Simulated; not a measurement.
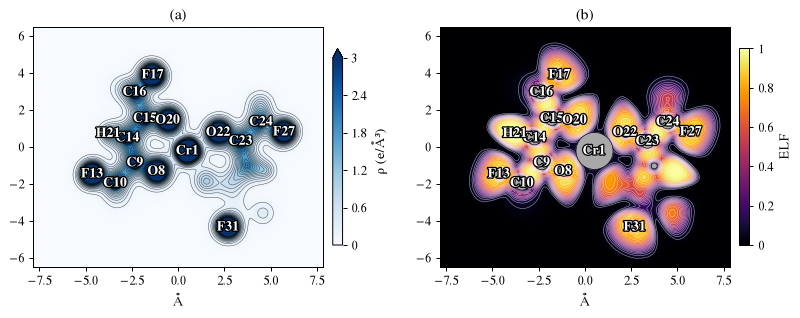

Figure. C10H6CrF12O6 (trans-Cr(H2O)2(hfac)2) (quintet). (a) electron density; (b) electron localisation function on the plane of atoms C9, C14 and C15. Grey discs cover the atomic cores in the ELF map.

Geometry: PBE-D4/def2-SVP.

The calculation used UKS PBE0-D4/def2-TZVP.

```xyz
35

Cr   -0.1136    0.1058   -0.0214
O     0.1341   -0.5177    2.3202
H     0.1673    0.2640    2.9045
H     1.0751   -0.7663    2.2106
O     0.4259   -0.1267   -2.3764
H    -0.3780   -0.1136   -2.9309
H     0.6427   -1.0791   -2.3047
O     1.8775    0.0353    0.1694
C     2.6724    1.0258    0.0286
C     4.1546    0.6341    0.1465
F     4.4767   -0.2763   -0.7925
F     4.3816    0.0796    1.3599
F     4.9841    1.6900    0.0107
C     2.3282    2.3693   -0.1805
C     0.9836    2.7962   -0.2439
C     0.7408    4.3096   -0.4250
F    -0.5627    4.6061   -0.4187
F     1.2722    4.7289   -1.5973
F     1.3446    5.0067    0.5674
O    -0.0595    2.0743   -0.1664
H     3.1279    3.1139   -0.2706
O    -2.0730    0.1443    0.1612
C    -2.8434   -0.8650    0.2695
C    -4.3228   -0.4881    0.4702
F    -4.7720    0.2034   -0.5979
F    -4.4621    0.2893    1.5616
F    -5.1124   -1.5734    0.6265
C    -2.4838   -2.2265    0.2114
C    -1.1631   -2.6339   -0.0422
C    -0.8441   -4.1345   -0.1549
F     0.1131   -4.4788    0.7283
F    -0.3821   -4.4087   -1.3975
F    -1.9234   -4.9135    0.0680
O    -0.1459   -1.8871   -0.2346
H    -3.2606   -2.9874    0.3408
```

**Read the bonding off the picture.**

The plane passes through Cr, O, C, F and H nuclei.
C–O (1.27 Å): ρ is about 2.9 e/Å³ halfway; the ELF peaks at about 0.85 between the atoms; a polar covalent bond.
C–F (1.34 Å): ρ is about 2.4 e/Å³ halfway, with its minimum of 1.9 e/Å³ about 0.5 Å from C; the ELF peaks at about 0.85 between the atoms; a shared but strongly polarised pair.
C–C (1.40 Å): ρ at the midpoint is about 2.1 e/Å³; the ELF peaks at about 0.95 between the atoms; a covalent bond.
Cr–O (1.97 Å): ρ at the midpoint is about 0.57 e/Å³; the ELF peaks at about 0.90 in the valence shell of O, 0.6 Å from its nucleus, and is about 0.15 at the midpoint.
C–C (1.54 Å): ρ is about 1.8 e/Å³ halfway; the ELF peaks at about 1 between the atoms: localised, covalent bonding.
The ELF also peaks beside F31, F27 and F17, away from the bonds: non-bonding electrons, paired or unpaired.

Time and hardware: the PBE0-D4/def2-TZVP single point behind this (35 atoms in its input) needed 20 s of wall time on one NVIDIA H100 GPU, with 2 threads of AMD EPYC 7R13. Command: `dft run in.yaml --threads 2 --pin off --events-out ev --progress --plain --max-ram 32768MiB --backend cuda --devices 0, --max-vram 18GiB`. The host and GPU were shared, and the program was a development build.
